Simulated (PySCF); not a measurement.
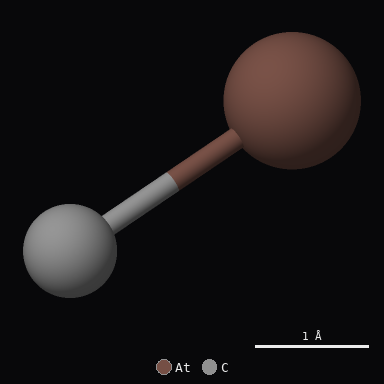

A diatomic species, drawn at its B2PLYP/def2-SVPD (UKS) bond length. Charge −1, triplet. Singly occupied orbitals: π↑↑. Program: PySCF 2.14.0; At def2-SVPD with ECP60, C def2-SVPD; scalar-relativistic core potentials.

Give the equilibrium distance, the harmonic wavenumber and the dissociation energy to ground-configuration atoms with B2PLYP/def2-SVPD (UKS); B97-3/def2-SVPD (UKS); CCSD(T)/def2-SVPD (UHF); LC-wPBE/def2-SVPD (UKS); PBE/def2-SVPD (UKS).

The species is CAt(-).

```csv
level,r_e (Å),ω_e (cm⁻¹),D_e (eV)
B2PLYP/def2-SVPD (UKS),2.429,334,1.21
B97-3/def2-SVPD (UKS),2.398,354,1.38
CCSD(T)/def2-SVPD (UHF),2.461,323,1.07
LC-wPBE/def2-SVPD (UKS),2.359,371,1.27
PBE/def2-SVPD (UKS),2.378,370,1.79
```
